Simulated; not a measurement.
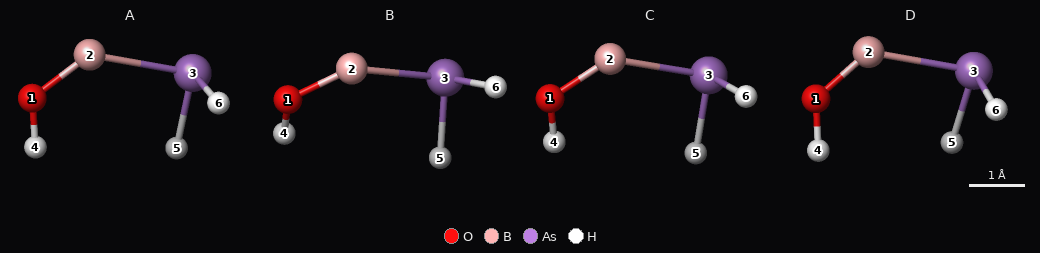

4 geometries from one relaxation of BAsH3O (multiplicity 2), in shuffled order. Style: ball-and-stick. Shown at a tilt.

The run was meant to prepare an end point of a later path (inversion) calculation, from a guessed geometry; whether the relaxed structure still is that end point isn't judged here.

These are results of UHF/def2-SVP, not measurements. (collinear spin; force threshold 0.015 eV/Å; at most 40 steps)

### Order the frames from highest to lowest energy.

D, A, C, B. They are steps 0, 3, 5, 10, at +5.23 kcal/mol, +2.00 kcal/mol, +0.72 kcal/mol relative to the last. The energy falls by 5.23 kcal/mol in 9 accepted moves (10 points after the start). The largest force component goes from 1.5 to 0.0047 eV/Å. The line search rejected the trial step at point 8 of the run, counted from 0. H4 moves most after the best rigid fit: 0.63 Å. By element the largest moves are H 0.63 Å, B 0.53 Å, As 0.22 Å, O 0.18 Å. Some distances before and after: O1–B2 1.302 → 1.325 Å, O1–H4 0.965 → 0.948 Å, As3–H5 1.503 → 1.515 Å. Among the angles between lasting bonds that change: B2–O1–H4 127.3° → 117.7°, B2–As3–H5 90.6° → 98.5°, H5–As3–H6 89.1° → 95.7°. Among other motions, groups turn about B2–As3 by about 60°.

Run time: the run behind this (6 atoms in its input) took 23 s on one thread of Arm Neoverse V1, with a peak memory of 0.16 GiB. Command: `dft run input.yaml --threads 1 --pin off --max-ram 2048MiB --backend cpu --events-out ev --progress --plain --runs-dir out`. The host was shared with other jobs. The program was a development build.
